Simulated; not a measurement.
## Run report: C$_{3}$H$_{11}$NO$_{3}$Si, molecular dynamics (part 1 of 5)

C$_{3}$H$_{11}$NO$_{3}$Si, computed with RKS PBE-D4/STO-3G.

One setting was made poor on purpose. It belongs to a series of runs on one base structure; here: dynamics from the start. Figures and captions count atoms from 1; the log counts them from 0 in places.

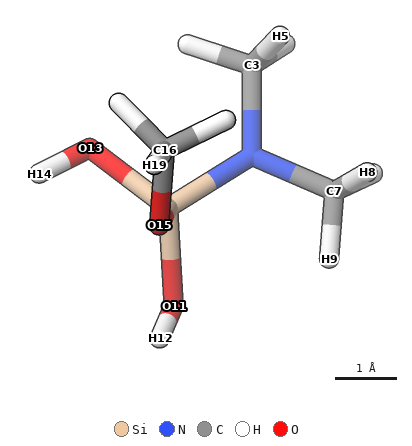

*The structure as given in the input (stick view, seen at a tilt; atoms are numbered from 1 in the order of the input).*

### Input
```yaml
crystal:
  periodic: [false, false, false]
  atoms:
    - { symbol: Si, position_ang: [-0.151468, -0.02854, 0.136199] }
    - { symbol: "N", position_ang: [-0.029777, 0.312656, 1.843697] }
    - { symbol: C, position_ang: [-1.249583, 0.325603, 2.693718] }
    - { symbol: H, position_ang: [-2.120573, 0.587937, 2.05707] }
    - { symbol: H, position_ang: [-1.457546, -0.655258, 3.191388] }
    - { symbol: H, position_ang: [-1.158868, 1.090444, 3.498635] }
    - { symbol: C, position_ang: [1.208511, -0.045357, 2.58213] }
    - { symbol: H, position_ang: [1.182231, -1.069193, 3.034176] }
    - { symbol: H, position_ang: [2.070556, 0.005194, 1.884228] }
    - { symbol: H, position_ang: [1.389987, 0.675618, 3.41129] }
    - { symbol: O, position_ang: [1.275836, 0.573786, -0.606153] }
    - { symbol: H, position_ang: [1.520337, -0.20287, -1.244676] }
    - { symbol: O, position_ang: [-1.641492, 0.742313, -0.247708] }
    - { symbol: H, position_ang: [-1.798088, 0.472133, -1.232793] }
    - { symbol: O, position_ang: [-0.12738, -1.67261, -0.447916] }
    - { symbol: C, position_ang: [-1.160084, -2.487528, 0.202822] }
    - { symbol: H, position_ang: [-0.992673, -2.628827, 1.301961] }
    - { symbol: H, position_ang: [-2.199661, -2.086287, 0.078713] }
    - { symbol: H, position_ang: [-1.136464, -3.497915, -0.267383] }
basis:
  gaussian: { orbitals: STO-3G }
hamiltonian:
  xc: pbe
  dispersion: d4
md:
  timestep: 0.5
  n_steps: 300
  ensemble: nvt_nose_hoover
  temperature: 2000.0
  initial_velocities: maxwell_boltzmann
  seed: 299521
  nose_hoover: { tau: 3.0, chain_length: 1 }
```

Run on 1 thread of Arm Neoverse V2, 24 GiB of memory available, shared host.

Launched with:
```bash
dft run input.yaml --threads 1 --pin off --max-ram 2048MiB --backend cpu --events-out ev --progress --plain --runs-dir out
```

### Log
```
Engine: dft, aarch64-unknown-linux-gnu
Functional definition: PBE
  parameter kappa = 0.804
  parameter beta = 0.06672455060314922
  exchange = pbe_x(kappa = kappa, mu = beta*pi^2/3)
  correlation = pbe_c(beta = beta)
826 factors; integrals over basis functions are off by at most 1.4e-5 eV
mean field evaluation 1: about -18544.1404 eV, gradient 3.7e1 eV
mean field evaluation 2: about -18539.3190 eV, gradient 5.5e1 eV
mean field evaluation 4: about -18548.5928 eV, gradient 3.3e0 eV
mean field evaluation 8: about -18548.4437 eV, gradient 5.0e-2 eV
mean field evaluation 16: about -18548.4437 eV, gradient 6.6e-5 eV
mean field -18548.44370775 eV, -681.6427336730 hartree, gradient 6.6e-5 eV, S^2 0.000000; 0 other end points of the search recorded, 0 dependent functions left out
the calculation of the forces begins
reference -18548.44373903 eV, -681.6427348225 hartree; 37, 37 occupied and 18, 18 virtual orbitals, 826 factors
md step     0: t =     0.00 fs  T =  2000.0 K  F+E_penalty+E_count = -18548.91672339 eV  E_kin = 4.394840 eV  conserved = -18544.52188342 eV  (25 SCF iters)
these checks for a lower state are left out or cut short: starts, cluster_reference, orbital_swaps, neighbouring_geometries, increment
826 factors; integrals over basis functions are off by at most 1.4e-5 eV
mean field -18548.32791472 eV, -681.6384783576 hartree, gradient 1.5e-5 eV, S^2 0.000000; 0 other end points of the search recorded, 0 dependent functions left out
the calculation of the forces begins
reference -18548.32794590 eV, -681.6384795036 hartree; 37, 37 occupied and 18, 18 virtual orbitals, 826 factors
md step     1: t =     0.50 fs  T =  1948.3 K  F+E_penalty+E_count = -18548.80013927 eV  E_kin = 4.281270 eV  conserved = -18544.51964142 eV  (27 SCF iters, 3 dispersion substeps)
[... from here on the SCF iterations and repeated set-up lines of each step are left out, up to the last step ...]
md step     2: t =     1.00 fs  T =  1812.3 K  F+E_penalty+E_count = -18548.48661561 eV  E_kin = 3.982342 eV  conserved = -18544.51282418 eV  (27 SCF iters, 3 dispersion substeps)
md step     3: t =     1.50 fs  T =  1643.2 K  F+E_penalty+E_count = -18548.07959202 eV  E_kin = 3.610904 eV  conserved = -18544.50439502 eV  (27 SCF iters, 3 dispersion substeps)
md step     4: t =     2.00 fs  T =  1501.0 K  F+E_penalty+E_count = -18547.70340160 eV  E_kin = 3.298368 eV  conserved = -18544.49921327 eV  (27 SCF iters, 3 dispersion substeps)
md step     5: t =     2.50 fs  T =  1422.9 K  F+E_penalty+E_count = -18547.43407720 eV  E_kin = 3.126769 eV  conserved = -18544.49974965 eV  (28 SCF iters, 3 dispersion substeps)
md step     6: t =     3.00 fs  T =  1409.8 K  F+E_penalty+E_count = -18547.26464016 eV  E_kin = 3.097964 eV  conserved = -18544.50370095 eV  (28 SCF iters, 3 dispersion substeps)
md step     7: t =     3.50 fs  T =  1438.2 K  F+E_penalty+E_count = -18547.13401093 eV  E_kin = 3.160242 eV  conserved = -18544.50713904 eV  (28 SCF iters, 3 dispersion substeps)
md step     8: t =     4.00 fs  T =  1482.1 K  F+E_penalty+E_count = -18546.98030951 eV  E_kin = 3.256852 eV  conserved = -18544.50810845 eV  (28 SCF iters, 3 dispersion substeps)
md step     9: t =     4.50 fs  T =  1526.9 K  F+E_penalty+E_count = -18546.77107106 eV  E_kin = 3.355331 eV  conserved = -18544.50688453 eV  (28 SCF iters, 3 dispersion substeps)
md step    10: t =     5.00 fs  T =  1570.2 K  F+E_penalty+E_count = -18546.50353917 eV  E_kin = 3.450326 eV  conserved = -18544.50459020 eV  (27 SCF iters, 3 dispersion substeps)
md step    11: t =     5.50 fs  T =  1617.1 K  F+E_penalty+E_count = -18546.19165839 eV  E_kin = 3.553468 eV  conserved = -18544.50210645 eV  (29 SCF iters, 3 dispersion substeps)
md step    12: t =     6.00 fs  T =  1676.5 K  F+E_penalty+E_count = -18545.85487611 eV  E_kin = 3.683927 eV  conserved = -18544.49954829 eV  (29 SCF iters, 3 dispersion substeps)
md step    13: t =     6.50 fs  T =  1760.4 K  F+E_penalty+E_count = -18545.51729981 eV  E_kin = 3.868322 eV  conserved = -18544.49612911 eV  (30 SCF iters, 3 dispersion substeps)
md step    14: t =     7.00 fs  T =  1890.2 K  F+E_penalty+E_count = -18545.22035084 eV  E_kin = 4.153562 eV  conserved = -18544.49078132 eV  (31 SCF iters, 3 dispersion substeps)
md step    15: t =     7.50 fs  T =  2103.8 K  F+E_penalty+E_count = -18545.03992545 eV  E_kin = 4.622889 eV  conserved = -18544.48407815 eV  (31 SCF iters, 3 dispersion substeps)
md step    16: t =     8.00 fs  T =  2448.7 K  F+E_penalty+E_count = -18545.07803844 eV  E_kin = 5.380726 eV  conserved = -18544.48018563 eV  (30 SCF iters, 3 dispersion substeps)
md step    17: t =     8.50 fs  T =  2943.1 K  F+E_penalty+E_count = -18545.39846095 eV  E_kin = 6.467190 eV  conserved = -18544.48436453 eV  (28 SCF iters, 3 dispersion substeps)
md step    18: t =     9.00 fs  T =  3518.4 K  F+E_penalty+E_count = -18545.93995973 eV  E_kin = 7.731392 eV  conserved = -18544.49611701 eV  (29 SCF iters, 3 dispersion substeps)
md step    19: t =     9.50 fs  T =  4003.2 K  F+E_penalty+E_count = -18546.50914276 eV  E_kin = 8.796743 eV  conserved = -18544.50853073 eV  (30 SCF iters, 3 dispersion substeps)
md step    20: t =    10.00 fs  T =  4199.3 K  F+E_penalty+E_count = -18546.88534126 eV  E_kin = 9.227611 eV  conserved = -18544.51556110 eV  (29 SCF iters, 3 dispersion substeps)
md step    21: t =    10.50 fs  T =  4008.2 K  F+E_penalty+E_count = -18546.94256136 eV  E_kin = 8.807760 eV  conserved = -18544.51554163 eV  (30 SCF iters, 3 dispersion substeps)
md step    22: t =    11.00 fs  T =  3497.6 K  F+E_penalty+E_count = -18546.70045776 eV  E_kin = 7.685770 eV  conserved = -18544.50952158 eV  (29 SCF iters, 3 dispersion substeps)
md step    23: t =    11.50 fs  T =  2847.5 K  F+E_penalty+E_count = -18546.29623878 eV  E_kin = 6.257047 eV  conserved = -18544.50046356 eV  (29 SCF iters, 3 dispersion substeps)
md step    24: t =    12.00 fs  T =  2236.7 K  F+E_penalty+E_count = -18545.90593313 eV  E_kin = 4.914956 eV  conserved = -18544.49300920 eV  (29 SCF iters, 3 dispersion substeps)
md step    25: t =    12.50 fs  T =  1766.5 K  F+E_penalty+E_count = -18545.65666222 eV  E_kin = 3.881661 eV  conserved = -18544.49073830 eV  (29 SCF iters, 3 dispersion substeps)
md step    26: t =    13.00 fs  T =  1452.7 K  F+E_penalty+E_count = -18545.58142364 eV  E_kin = 3.192083 eV  conserved = -18544.49340638 eV  (29 SCF iters, 3 dispersion substeps)
md step    27: t =    13.50 fs  T =  1261.6 K  F+E_penalty+E_count = -18545.63814284 eV  E_kin = 2.772170 eV  conserved = -18544.49809224 eV  (30 SCF iters, 3 dispersion substeps)
md step    28: t =    14.00 fs  T =  1148.9 K  F+E_penalty+E_count = -18545.76038610 eV  E_kin = 2.524652 eV  conserved = -18544.50224641 eV  (31 SCF iters, 3 dispersion substeps)
md step    29: t =    14.50 fs  T =  1081.0 K  F+E_penalty+E_count = -18545.89469370 eV  E_kin = 2.375490 eV  conserved = -18544.50503787 eV  (31 SCF iters, 3 dispersion substeps)
md step    30: t =    15.00 fs  T =  1038.2 K  F+E_penalty+E_count = -18546.00992416 eV  E_kin = 2.281380 eV  conserved = -18544.50686768 eV  (30 SCF iters, 3 dispersion substeps)
md step    31: t =    15.50 fs  T =  1009.6 K  F+E_penalty+E_count = -18546.08920316 eV  E_kin = 2.218553 eV  conserved = -18544.50841680 eV  (31 SCF iters, 3 dispersion substeps)
md step    32: t =    16.00 fs  T =   987.6 K  F+E_penalty+E_count = -18546.11911428 eV  E_kin = 2.170084 eV  conserved = -18544.50994058 eV  (31 SCF iters, 3 dispersion substeps)
md step    33: t =    16.50 fs  T =   965.2 K  F+E_penalty+E_count = -18546.08576016 eV  E_kin = 2.120840 eV  conserved = -18544.51087258 eV  (31 SCF iters, 3 dispersion substeps)
md step    34: t =    17.00 fs  T =   939.3 K  F+E_penalty+E_count = -18545.98255417 eV  E_kin = 2.064057 eV  conserved = -18544.50985186 eV  (31 SCF iters, 3 dispersion substeps)
md step    35: t =    17.50 fs  T =   918.9 K  F+E_penalty+E_count = -18545.82908744 eV  E_kin = 2.019153 eV  conserved = -18544.50559064 eV  (31 SCF iters, 3 dispersion substeps)
md step    36: t =    18.00 fs  T =   933.2 K  F+E_penalty+E_count = -18545.68898695 eV  E_kin = 2.050687 eV  conserved = -18544.49888570 eV  (30 SCF iters, 3 dispersion substeps)
md step    37: t =    18.50 fs  T =  1030.3 K  F+E_penalty+E_count = -18545.65912340 eV  E_kin = 2.263968 eV  conserved = -18544.49419036 eV  (31 SCF iters, 3 dispersion substeps)
md step    38: t =    19.00 fs  T =  1253.3 K  F+E_penalty+E_count = -18545.80788054 eV  E_kin = 2.753989 eV  conserved = -18544.49678067 eV  (31 SCF iters, 3 dispersion substeps)
md step    39: t =    19.50 fs  T =  1604.9 K  F+E_penalty+E_count = -18546.09618417 eV  E_kin = 3.526674 eV  conserved = -18544.50604466 eV  (30 SCF iters, 3 dispersion substeps)
md step    40: t =    20.00 fs  T =  2030.1 K  F+E_penalty+E_count = -18546.36856984 eV  E_kin = 4.461016 eV  conserved = -18544.51451431 eV  (30 SCF iters, 3 dispersion substeps)
md step    41: t =    20.50 fs  T =  2437.6 K  F+E_penalty+E_count = -18546.44342970 eV  E_kin = 5.356325 eV  conserved = -18544.51534498 eV  (31 SCF iters, 3 dispersion substeps)
md step    42: t =    21.00 fs  T =  2744.3 K  F+E_penalty+E_count = -18546.22245733 eV  E_kin = 6.030328 eV  conserved = -18544.50777891 eV  (31 SCF iters, 3 dispersion substeps)
md step    43: t =    21.50 fs  T =  2911.6 K  F+E_penalty+E_count = -18545.73379321 eV  E_kin = 6.397932 eV  conserved = -18544.49629832 eV  (30 SCF iters, 3 dispersion substeps)
md step    44: t =    22.00 fs  T =  2949.6 K  F+E_penalty+E_count = -18545.09216794 eV  E_kin = 6.481516 eV  conserved = -18544.48679049 eV  (31 SCF iters, 3 dispersion substeps)
md step    45: t =    22.50 fs  T =  2893.3 K  F+E_penalty+E_count = -18544.41807148 eV  E_kin = 6.357754 eV  conserved = -18544.48205940 eV  (30 SCF iters, 3 dispersion substeps)
md step    46: t =    23.00 fs  T =  2776.4 K  F+E_penalty+E_count = -18543.78459300 eV  E_kin = 6.100870 eV  conserved = -18544.48058127 eV  (30 SCF iters, 3 dispersion substeps)
md step    47: t =    23.50 fs  T =  2624.9 K  F+E_penalty+E_count = -18543.22192732 eV  E_kin = 5.768062 eV  conserved = -18544.47979570 eV  (30 SCF iters, 3 dispersion substeps)
md step    48: t =    24.00 fs  T =  2463.1 K  F+E_penalty+E_count = -18542.74720003 eV  E_kin = 5.412567 eV  conserved = -18544.47868877 eV  (31 SCF iters, 3 dispersion substeps)
md step    49: t =    24.50 fs  T =  2316.1 K  F+E_penalty+E_count = -18542.38027551 eV  E_kin = 5.089520 eV  conserved = -18544.47734738 eV  (31 SCF iters, 3 dispersion substeps)
md step    50: t =    25.00 fs  T =  2206.6 K  F+E_penalty+E_count = -18542.14284852 eV  E_kin = 4.848925 eV  conserved = -18544.47609413 eV  (31 SCF iters, 3 dispersion substeps)
md step    51: t =    25.50 fs  T =  2151.3 K  F+E_penalty+E_count = -18542.05356088 eV  E_kin = 4.727359 eV  conserved = -18544.47550148 eV  (31 SCF iters, 3 dispersion substeps)
md step    52: t =    26.00 fs  T =  2157.0 K  F+E_penalty+E_count = -18542.12046866 eV  E_kin = 4.739849 eV  conserved = -18544.47637422 eV  (31 SCF iters, 3 dispersion substeps)
md step    53: t =    26.50 fs  T =  2216.4 K  F+E_penalty+E_count = -18542.33057417 eV  E_kin = 4.870322 eV  conserved = -18544.47963102 eV  (31 SCF iters, 3 dispersion substeps)
md step    54: t =    27.00 fs  T =  2303.1 K  F+E_penalty+E_count = -18542.63674233 eV  E_kin = 5.060890 eV  conserved = -18544.48574201 eV  (31 SCF iters, 3 dispersion substeps)
md step    55: t =    27.50 fs  T =  2372.8 K  F+E_penalty+E_count = -18542.95428423 eV  E_kin = 5.214017 eV  conserved = -18544.49368645 eV  (31 SCF iters, 3 dispersion substeps)
md step    56: t =    28.00 fs  T =  2378.0 K  F+E_penalty+E_count = -18543.18383439 eV  E_kin = 5.225453 eV  conserved = -18544.49985339 eV  (31 SCF iters, 3 dispersion substeps)
md step    57: t =    28.50 fs  T =  2299.2 K  F+E_penalty+E_count = -18543.27055172 eV  E_kin = 5.052332 eV  conserved = -18544.49865193 eV  (31 SCF iters, 3 dispersion substeps)
md step    58: t =    29.00 fs  T =  2175.5 K  F+E_penalty+E_count = -18543.27831629 eV  E_kin = 4.780501 eV  conserved = -18544.48846727 eV  (31 SCF iters, 3 dispersion substeps)
md step    59: t =    29.50 fs  T =  2093.5 K  F+E_penalty+E_count = -18543.38868566 eV  E_kin = 4.600242 eV  conserved = -18544.47898126 eV  (31 SCF iters, 3 dispersion substeps)
md step    60: t =    30.00 fs  T =  2114.3 K  F+E_penalty+E_count = -18543.74842127 eV  E_kin = 4.645992 eV  conserved = -18544.48323379 eV  (31 SCF iters, 3 dispersion substeps)
md step    61: t =    30.50 fs  T =  2204.8 K  F+E_penalty+E_count = -18544.29794419 eV  E_kin = 4.844908 eV  conserved = -18544.49928115 eV  (31 SCF iters, 3 dispersion substeps)
md step    62: t =    31.00 fs  T =  2262.6 K  F+E_penalty+E_count = -18544.81204666 eV  E_kin = 4.971785 eV  conserved = -18544.51281489 eV  (31 SCF iters, 3 dispersion substeps)
md step    63: t =    31.50 fs  T =  2210.1 K  F+E_penalty+E_count = -18545.10672568 eV  E_kin = 4.856499 eV  conserved = -18544.51485842 eV  (31 SCF iters, 3 dispersion substeps)
md step    64: t =    32.00 fs  T =  2052.4 K  F+E_penalty+E_count = -18545.16789144 eV  E_kin = 4.509909 eV  conserved = -18544.50861759 eV  (31 SCF iters, 3 dispersion substeps)
md step    65: t =    32.50 fs  T =  1849.9 K  F+E_penalty+E_count = -18545.10172395 eV  E_kin = 4.065071 eV  conserved = -18544.50291792 eV  (31 SCF iters, 3 dispersion substeps)
md step    66: t =    33.00 fs  T =  1656.9 K  F+E_penalty+E_count = -18545.00633615 eV  E_kin = 3.640950 eV  conserved = -18544.50222054 eV  (31 SCF iters, 3 dispersion substeps)
md step    67: t =    33.50 fs  T =  1491.5 K  F+E_penalty+E_count = -18544.90798445 eV  E_kin = 3.277439 eV  conserved = -18544.50425355 eV  (31 SCF iters, 3 dispersion substeps)
md step    68: t =    34.00 fs  T =  1349.8 K  F+E_penalty+E_count = -18544.79133005 eV  E_kin = 2.965993 eV  conserved = -18544.50538839 eV  (31 SCF iters, 3 dispersion substeps)
md step    69: t =    34.50 fs  T =  1228.9 K  F+E_penalty+E_count = -18544.64959428 eV  E_kin = 2.700319 eV  conserved = -18544.50446540 eV  (31 SCF iters, 3 dispersion substeps)
md step    70: t =    35.00 fs  T =  1135.5 K  F+E_penalty+E_count = -18544.50144962 eV  E_kin = 2.495234 eV  conserved = -18544.50227768 eV  (31 SCF iters, 3 dispersion substeps)
md step    71: t =    35.50 fs  T =  1082.8 K  F+E_penalty+E_count = -18544.38060995 eV  E_kin = 2.379431 eV  conserved = -18544.50004206 eV  (31 SCF iters, 3 dispersion substeps)
md step    72: t =    36.00 fs  T =  1084.4 K  F+E_penalty+E_count = -18544.31946285 eV  E_kin = 2.382844 eV  conserved = -18544.49867915 eV  (31 SCF iters, 3 dispersion substeps)
md step    73: t =    36.50 fs  T =  1150.1 K  F+E_penalty+E_count = -18544.33653479 eV  E_kin = 2.527196 eV  conserved = -18544.49874736 eV  (31 SCF iters, 3 dispersion substeps)
md step    74: t =    37.00 fs  T =  1282.6 K  F+E_penalty+E_count = -18544.42817339 eV  E_kin = 2.818435 eV  conserved = -18544.50045273 eV  (31 SCF iters, 3 dispersion substeps)
md step    75: t =    37.50 fs  T =  1474.0 K  F+E_penalty+E_count = -18544.56390988 eV  E_kin = 3.238983 eV  conserved = -18544.50346238 eV  (31 SCF iters, 3 dispersion substeps)
md step    76: t =    38.00 fs  T =  1703.4 K  F+E_penalty+E_count = -18544.68887831 eV  E_kin = 3.743179 eV  conserved = -18544.50644106 eV  (32 SCF iters, 3 dispersion substeps)
md step    77: t =    38.50 fs  T =  1942.0 K  F+E_penalty+E_count = -18544.74189361 eV  E_kin = 4.267323 eV  conserved = -18544.50672794 eV  (31 SCF iters, 3 dispersion substeps)
md step    78: t =    39.00 fs  T =  2168.8 K  F+E_penalty+E_count = -18544.69581715 eV  E_kin = 4.765723 eV  conserved = -18544.50158761 eV  (31 SCF iters, 3 dispersion substeps)
md step    79: t =    39.50 fs  T =  2391.5 K  F+E_penalty+E_count = -18544.60084929 eV  E_kin = 5.255118 eV  conserved = -18544.49240791 eV  (30 SCF iters, 3 dispersion substeps)
md step    80: t =    40.00 fs  T =  2639.8 K  F+E_penalty+E_count = -18544.56720686 eV  E_kin = 5.800657 eV  conserved = -18544.48720127 eV  (31 SCF iters, 3 dispersion substeps)
md step    81: t =    40.50 fs  T =  2915.1 K  F+E_penalty+E_count = -18544.65264783 eV  E_kin = 6.405748 eV  conserved = -18544.49192017 eV  (31 SCF iters, 3 dispersion substeps)
md step    82: t =    41.00 fs  T =  3151.3 K  F+E_penalty+E_count = -18544.77599009 eV  E_kin = 6.924646 eV  conserved = -18544.50017658 eV  (30 SCF iters, 3 dispersion substeps)
```

Run time: the PBE-D4/STO-3G dynamics run behind this (19 atoms in its input) took 24 min (wall time) on one thread of Arm Neoverse V2. The machine was shared with other jobs. The program was a development build.
